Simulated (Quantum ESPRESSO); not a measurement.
# Band extrema and thermoelectric coefficients of ZnS (6H polytype, cell built by hand), part 6 of 7

Aim: where do the bands of ZnS (6H polytype, cell built by hand) have their extrema, how heavy are electrons and holes, and what Seebeck coefficient follows?

Quantum ESPRESSO 7.5; DFT PBEsol, scalar-relativistic, plane waves, GBRV ultrasoft pseudopotentials.

So far, gap on the ground-state mesh (eV): step 2 (a first look on a coarse mesh) 1.99; step 3 (relaxing the structure) 2.12. The relaxed cell has a = 3.782, c = 18.558 Å (conventional setting).

## Step 7: Curvature at the band edges

The curvature is taken from levels at small steps around each extremum, in 13 directions and at two step lengths.

File bands.in:

```
&control
  verbosity = 'high'
   calculation = 'bands'
   prefix = 'x'
   outdir = './tmp'
   pseudo_dir = './pseudo'
/
&system
  nbnd = 96
   ibrav = 0
   nat = 12
   ntyp = 2
   ecutwfc = 45.0
   ecutrho = 270.0
   occupations = 'fixed'
/
&electrons
  diago_full_acc = .true.
  diago_thr_init = 1.0d-9
   conv_thr = 1.0d-12
   mixing_beta = 0.7
   electron_maxstep = 100
/
ATOMIC_SPECIES
 Zn     65.3800  Zn.upf
 S      32.0600  S.upf
CELL_PARAMETERS angstrom
     3.781629027    0.000000000    0.000000000
    -1.890814513    3.274986805    0.000000000
     0.000000000    0.000000000   18.557685056
ATOMIC_POSITIONS crystal
 Zn     0.000000000   0.000000000   0.000027219
 Zn     0.333333333   0.666666667   0.166831518
 Zn     0.666666667   0.333333333   0.333279655
 Zn     0.000000000   0.000000000   0.500027219
 Zn     0.666666667   0.333333333   0.666831518
 Zn     0.333333333   0.666666667   0.833279655
 S      0.000000000   0.000000000   0.125108946
 S      0.333333333   0.666666667   0.291631966
 S      0.666666667   0.333333333   0.458120696
 S      0.000000000   0.000000000   0.625108946
 S      0.666666667   0.333333333   0.791631965
 S      0.333333333   0.666666667   0.958120696
K_POINTS crystal
 106
   0.000000000  0.000000000  0.000000000 1
   0.004814920 -0.002407460  0.000000000 1
   0.000000000  0.004169843  0.000000000 1
   0.000000000  0.000000000  0.023628378 1
   0.003404662  0.001246193  0.000000000 1
   0.003404662 -0.004650855  0.000000000 1
   0.003404662 -0.001702331  0.016707787 1
   0.003404662 -0.001702331 -0.016707787 1
      [... 98 more points cut here ...]
```

On the command line:

```console
$ OMP_NUM_THREADS=1 mpirun -n 4 pw.x -nk 4 -in bands.in > bands.out
```

Output:

```text
[banner, memory and clock lines left out]
Program PWSCF v.7.5

     Atomic positions and unit cell read from directory:
     ./tmp/x.save/

     Message from routine setup:
     using ibrav=0 with symmetry is DISCOURAGED, use correct ibrav instead

     G-vector sticks info

     bravais-lattice index     =            0
     lattice parameter (alat)  =       7.1462  a.u.
     unit-cell volume          =    1550.9896 (a.u.)^3
     number of atoms/cell      =           12
     number of atomic types    =            2
     number of electrons       =       156.00
     number of Kohn-Sham states=           96
     kinetic-energy cutoff     =      45.0000  Ry
     charge density cutoff     =     270.0000  Ry
     Exchange-correlation= SLA  PW   PSX  PSC
                           (   1   4  10   8   0   0   0)

     celldm(1)=   7.146243  celldm(2)=   0.000000  celldm(3)=   0.000000
     celldm(4)=   0.000000  celldm(5)=   0.000000  celldm(6)=   0.000000

     crystal axes: (cart. coord. in units of alat)
               a(1) = (   1.000000   0.000000   0.000000 )
               a(2) = (  -0.500000   0.866025   0.000000 )
               a(3) = (   0.000000   0.000000   4.907326 )

     reciprocal axes: (cart. coord. in units 2 pi/alat)
               b(1) = (  1.000000  0.577350 -0.000000 )
               b(2) = (  0.000000  1.154701  0.000000 )
               b(3) = (  0.000000 -0.000000  0.203777 )

     PseudoPot. # 1 for Zn read from file:
     ./pseudo/Zn.upf
     Pseudo is Ultrasoft, Zval = 20.0
     Using radial grid of  943 points,  6 beta functions with:
                l(1) =   0
                l(2) =   0
                l(3) =   1
                l(4) =   1
                l(5) =   2
                l(6) =   2
     Q(r) pseudized with  8 coefficients,  rinner =    1.100   1.100   1.100
                                                       1.100   1.100

     PseudoPot. # 2 for S  read from file:
     ./pseudo/S.upf
     Pseudo is Ultrasoft + core correction, Zval =  6.0
     Using radial grid of  907 points,  6 beta functions with:
                l(1) =   0
                l(2) =   0
                l(3) =   1
                l(4) =   1
                l(5) =   2
                l(6) =   2
     Q(r) pseudized with  8 coefficients,  rinner =    1.300   1.300   1.300
                                                       1.300   1.300

     atomic species   valence    mass     pseudopotential
     Zn               20.00    65.38000     Zn( 1.00)
     S                 6.00    32.06000     S ( 1.00)

     12 Sym. Ops. (no inversion) found ( 6 have fractional translation)

   Cartesian axes

     site n.     atom                  positions (alat units)
         1        Zn     tau(   1) = (   0.0000000   0.0000000   0.0001336  )
         2        Zn     tau(   2) = (  -0.0000000   0.5773503   0.8186966  )
         3        Zn     tau(   3) = (   0.5000000   0.2886751   1.6355118  )
         4        Zn     tau(   4) = (   0.0000000   0.0000000   2.4537964  )
         5        Zn     tau(   5) = (   0.5000000   0.2886751   3.2723594  )
         6        Zn     tau(   6) = (  -0.0000000   0.5773503   4.0891746  )
         7        S      tau(   7) = (   0.0000000   0.0000000   0.6139503  )
         8        S      tau(   8) = (  -0.0000000   0.5773503   1.4311330  )
         9        S      tau(   9) = (   0.5000000   0.2886751   2.2481474  )
        10        S      tau(  10) = (   0.0000000   0.0000000   3.0676132  )
        11        S      tau(  11) = (   0.5000000   0.2886751   3.8847958  )
        12        S      tau(  12) = (  -0.0000000   0.5773503   4.7018103  )

   Crystallographic axes

     site n.     atom                  positions (cryst. coord.)
         1        Zn     tau(   1) = (  0.0000000  0.0000000  0.0000272  )
         2        Zn     tau(   2) = (  0.3333333  0.6666667  0.1668315  )
         3        Zn     tau(   3) = (  0.6666667  0.3333333  0.3332797  )
         4        Zn     tau(   4) = (  0.0000000  0.0000000  0.5000272  )
         5        Zn     tau(   5) = (  0.6666667  0.3333333  0.6668315  )
         6        Zn     tau(   6) = (  0.3333333  0.6666667  0.8332797  )
         7        S      tau(   7) = (  0.0000000  0.0000000  0.1251089  )
         8        S      tau(   8) = (  0.3333333  0.6666667  0.2916320  )
         9        S      tau(   9) = (  0.6666667  0.3333333  0.4581207  )
        10        S      tau(  10) = (  0.0000000  0.0000000  0.6251089  )
        11        S      tau(  11) = (  0.6666667  0.3333333  0.7916320  )
        12        S      tau(  12) = (  0.3333333  0.6666667  0.9581207  )

     number of k points=   106
                       cart. coord. in units 2pi/alat
        k(    1) = (   0.0000000   0.0000000   0.0000000), wk =   0.0188679
        k(    2) = (   0.0048149  -0.0000000   0.0000000), wk =   0.0188679
        k(    3) = (   0.0000000   0.0048149   0.0000000), wk =   0.0188679
        k(    4) = (   0.0000000   0.0000000   0.0048149), wk =   0.0188679
        k(    5) = (   0.0034047   0.0034047   0.0000000), wk =   0.0188679
        k(    6) = (   0.0034047  -0.0034047   0.0000000), wk =   0.0188679
        [...]

                       cryst. coord.
        k(    1) = (   0.0000000   0.0000000   0.0000000), wk =   0.0188679
        k(    2) = (   0.0048149  -0.0024075   0.0000000), wk =   0.0188679
        k(    3) = (   0.0000000   0.0041698   0.0000000), wk =   0.0188679
        k(    4) = (   0.0000000   0.0000000   0.0236284), wk =   0.0188679
        k(    5) = (   0.0034047   0.0012462   0.0000000), wk =   0.0188679
        k(    6) = (   0.0034047  -0.0046509   0.0000000), wk =   0.0188679
        [...]

     Dense  grid:   116361 G-vectors     FFT dimensions: (  40,  40, 192)

     Smooth grid:    63245 G-vectors     FFT dimensions: (  32,  32, 150)

     Dynamical RAM for                 wfc:      11.58 MB

     Dynamical RAM for     wfc (w. buffer):      11.58 MB

     Dynamical RAM for           str. fact:       3.55 MB

     Dynamical RAM for           local pot:       0.00 MB

     Dynamical RAM for          nlocal pot:      26.06 MB

     Dynamical RAM for                qrad:       2.64 MB

     Dynamical RAM for          rho,v,vnew:      12.36 MB

     Dynamical RAM for           G-vectors:       7.14 MB

     Dynamical RAM for          h,s,v(r/c):       1.69 MB

     Dynamical RAM for          <psi|beta>:       0.32 MB

     Dynamical RAM for                 psi:      23.16 MB

     Dynamical RAM for                hpsi:      23.16 MB

     Dynamical RAM for                spsi:      23.16 MB

     Dynamical RAM for      wfcinit/wfcrot:      23.37 MB

     Dynamical RAM for           addusdens:      86.56 MB

     The potential is recalculated from file :
     ./tmp/x.save/charge-density

     Starting wfcs are  102 randomized atomic wfcs

     Band Structure Calculation
     Davidson diagonalization with overlap

     Computing kpt #:     1  of    27 on this pool

     Computing kpt #:     2  of    27 on this pool
     c_bands:  1 eigenvalues not converged

     Computing kpt #:     3  of    27 on this pool
     c_bands:  1 eigenvalues not converged

     Computing kpt #:     4  of    27 on this pool

     Computing kpt #:     5  of    27 on this pool

     Computing kpt #:     6  of    27 on this pool
     c_bands:  1 eigenvalues not converged

     Computing kpt #:     7  of    27 on this pool
     c_bands:  1 eigenvalues not converged

     Computing kpt #:     8  of    27 on this pool
     c_bands:  1 eigenvalues not converged

     Computing kpt #:     9  of    27 on this pool
     c_bands:  1 eigenvalues not converged

     Computing kpt #:    10  of    27 on this pool
     c_bands:  1 eigenvalues not converged

     Computing kpt #:    11  of    27 on this pool
     c_bands:  1 eigenvalues not converged

     Computing kpt #:    12  of    27 on this pool
     c_bands:  1 eigenvalues not converged

     Computing kpt #:    13  of    27 on this pool
     c_bands:  1 eigenvalues not converged

     Computing kpt #:    14  of    27 on this pool
     c_bands:  1 eigenvalues not converged

     Computing kpt #:    15  of    27 on this pool
     c_bands:  1 eigenvalues not converged

     Computing kpt #:    16  of    27 on this pool
     c_bands:  1 eigenvalues not converged

[...]
c_bands:  1 eigenvalues not converged

     Computing kpt #:    20  of    27 on this pool
     c_bands:  1 eigenvalues not converged

     Computing kpt #:    21  of    27 on this pool
     c_bands:  1 eigenvalues not converged

     Computing kpt #:    22  of    27 on this pool
     c_bands:  1 eigenvalues not converged

     Computing kpt #:    23  of    27 on this pool
     c_bands:  1 eigenvalues not converged

     Computing kpt #:    24  of    27 on this pool
     c_bands:  1 eigenvalues not converged

     Computing kpt #:    25  of    27 on this pool
     c_bands:  1 eigenvalues not converged

     Computing kpt #:    26  of    27 on this pool
     c_bands:  1 eigenvalues not converged

     Computing kpt #:    27  of    27 on this pool
     c_bands:  1 eigenvalues not converged

     ethr =  1.00E-09,  avg # of iterations = 92.2

     End of band structure calculation

          k = 0.0000 0.0000 0.0000 (  7977 PWs)   bands (ev):

  -117.5949-117.5949-117.5922-117.5922-117.5824-117.5824 -71.9241 -71.9241
   -71.9239 -71.9239 -71.9238 -71.9238 -71.9218 -71.9218 -71.9217 -71.9217
   -71.9205 -71.9204 -71.9119 -71.9119 -71.9115 -71.9115 -71.9115 -71.9115
    -6.3021  -6.0889  -6.0798  -5.5925  -5.5822  -5.2970   0.5660   0.5788
     0.5829   0.5837   0.5837   0.6034   0.6034   0.6269   0.6269   0.6657
     0.6657   0.6767   0.6767   0.6949   0.6949   0.7058   0.7173   1.0968
     1.0968   1.0999   1.0999   1.1131   1.1131   1.1195   1.1195   1.1419
     1.1419   1.1525   1.1525   1.3099   1.5157   3.0198   3.0343   5.2954
     5.3162   6.1478   6.1478   6.3544   6.3544   6.3595   6.3595   6.8115
     6.8115   6.8230   6.8230   7.0472   7.0779   7.0779   9.1958  10.2285
    10.2912  10.3471  10.4192  10.5090  13.2611  13.2855  13.2855  13.3277
    13.3739  13.5223  13.5223  13.7421  13.7421  13.8237  13.8237  14.0968

          k = 0.0048-0.0000 0.0000 (  7977 PWs)   bands (ev):

  -117.5949-117.5949-117.5922-117.5922-117.5824-117.5824 -71.9241 -71.9241
   -71.9239 -71.9239 -71.9238 -71.9238 -71.9218 -71.9218 -71.9217 -71.9217
   -71.9205 -71.9204 -71.9119 -71.9119 -71.9115 -71.9115 -71.9115 -71.9115
    -6.3020  -6.0888  -6.0797  -5.5924  -5.5821  -5.2970   0.5660   0.5789
     0.5828   0.5837   0.5837   0.6034   0.6035   0.6270   0.6270   0.6657
     0.6658   0.6767   0.6767   0.6949   0.6950   0.7058   0.7173   1.0968
[...]
k = 0.0000 0.0048 0.0000 (  7977 PWs)   bands (ev):

  -117.5949-117.5949-117.5922-117.5922-117.5824-117.5824 -71.9241 -71.9241
[...]
k = 0.0000 0.0000 0.0048 (  7971 PWs)   bands (ev):

  -117.5949-117.5949-117.5922-117.5922-117.5824-117.5824 -71.9241 -71.9241
[...]
[... levels at further points cut ...]
          k = 0.0104-0.0104-0.0104 (  7976 PWs)   bands (ev):

  -117.5949-117.5949-117.5922-117.5922-117.5824-117.5824 -71.9241 -71.9241
[...]
0.5824   0.5837   0.5840   0.6034   0.6040   0.6275   0.6275   0.6649
     0.6656   0.6767   0.6774   0.6949   0.6951   0.6953   0.7304   1.0964
     1.0965   1.1000   1.1001   1.1129   1.1131   1.1195   1.1196   1.1421
     1.1422   1.1510   1.1525   1.2975   1.5338   2.9244   3.1330   5.1819
     5.4260   6.1379   6.1453   6.3274   6.3345   6.3678   6.3748   6.7856
     6.7913   6.8334   6.8388   7.0354   7.0654   7.0756   9.2160  10.2368
    10.2845  10.3557  10.4394  10.5202  13.2405  13.2808  13.2899  13.3177
    13.3757  13.5229  13.5364  13.7477  13.7557  13.8149  13.8295  14.0907

     XML data file, pseudopotentials, collected wavefunctions
```

Wall time 9.6 min (4 MPI ranks of Arm Neoverse V1, shared host); peak memory 0.2 GiB; 39 min of CPU time.

Numbers from this step:

* gap: 2.118 eV
* least direct gap at the extrema: 2.118 eV

Principal masses from central differences at 0.008 and 0.03 1/Å; none where several bands meet, where no mass tensor could be fitted or where the gap at the point is too small for a parabola; 0.04 and 0.08 1/Å away from Γ, extrapolated to zero step, since the plane-wave count jumps with k. Band extrema:

```tsv
band	point	k1	k2	k3	valleys in the zone	degeneracy	E - E_VBM (eV)	direct gap there (eV)	m1 (m_e)	m2 (m_e)	m3 (m_e)	DOS mass of one valley (m_e)	conductivity mass (m_e)	non-parabolicity (1/eV)
conduction	Γ	0	0	0	1	1	2.118	2.118	0.164	0.171	0.171	0.169	0.169	-
valence	Γ	0	0	0	1	2	0	2.118	-	-	-	-	-	-
```

Cartesian directions of the cell. Directional masses, by row:

```tsv
band	point	branch from the edge	offset from the edge (eV)	m along 100 (m_e)	m along 010 (m_e)	m along 001 (m_e)	m along 110 (m_e)	m along 101 (m_e)	m along 011 (m_e)	m along 111 (m_e)
conduction	Γ	1	0	0.171	0.171	0.164	0.171	0.167	0.167	0.169
valence	Γ	1	0	1.53	1.56	1.45	1.54	1.5	1.51	1.52
valence	Γ	2	0	0.164	0.164	1.45	0.164	0.299	0.299	0.235
valence	Γ	3	0.0307	1.32	1.31	0.141	1.32	0.254	0.254	0.348
```

The band alignment (eV, zero at the valence-band maximum):

```tsv
	energy (eV)
conduction Γ	2.12
valence Γ	0.00
valence Γ	0.00
valence Γ	-0.03
```

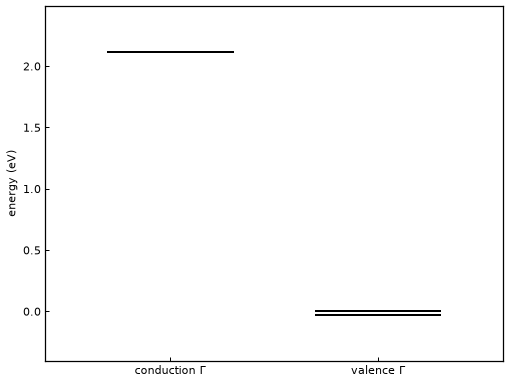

Band alignment.

The refined gap is 2.118 eV, within a few meV of the value on the ground-state mesh.

[end of part 6 of 7]

[Launcher and loader lines and one remark on files are left out of these logs.]

[Logs are printed without paths, hosts, clocks, repeated set-up lines and the standing remarks that a program may print on its own settings, such as how far it seeks lower states.]

[Hosts, paths, dates, database ids (printed as entryN), source tags and the programs' standing remarks are cut or masked in the printed files.]
